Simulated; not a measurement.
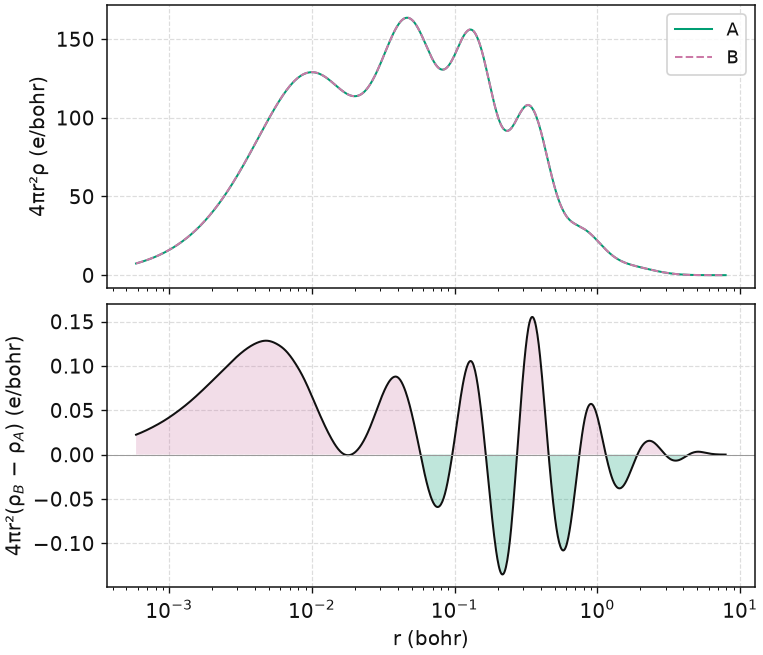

The Rn⁺ ion in [Xe] 4f14 5d10 6s2 6p5 (6p1/2: 2, 6p3/2: 3) was computed by two methods: LDA (Perdew-Zunger); PW91. Both runs are Dirac and spherical. Computed with the in-house radial solver.

The plot shows both radial densities and the radial density of run B less that of run A; on the logarithmic r axis, areas aren't charges.

A is LDA (Perdew-Zunger) and B is PW91.

Where does the charge move between the methods?

B holds 0.054 electrons more than A where the difference is positive (most at r = 0.35 bohr) and as many fewer where it is negative (most at r = 0.22 bohr), out of 85 electrons.

Cost: of two timed runs behind this, the shorter took 0.18 s of wall time and the longer 0.19 s, on one thread (processor not recorded).
